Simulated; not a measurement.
# Transmission over the surface Brillouin zone: Σ5(310) grain boundary in bcc Nb with Ag (substitutional)

Electrons pass Σ5(310) grain boundary in bcc Nb with Ag (substitutional) along the stacking direction (PBE). Each point is one wave vector in the plane, which is kept on the way through; one spin is counted, at the Fermi level. The mesh has 20 × 20 points. The cell repeats in the plane, so there is one such atom to every 17 Å².

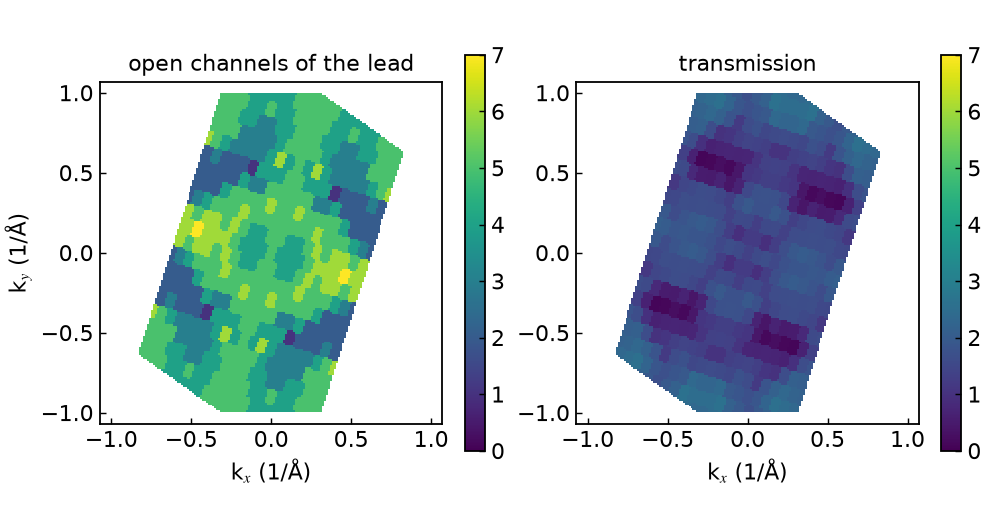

Averaged over the zone the lead offers 4.19 channels a cell and 1.5 pass, 35 %.

Values given without a source come from calculations.

Cost of the run (SCF and transmission, PBE, Nb41Ag, 42 atoms, k-mesh 8×8×1, cutoff 420 eV): 19 min of wall time on 4 threads of Arm Neoverse V1, shared host.
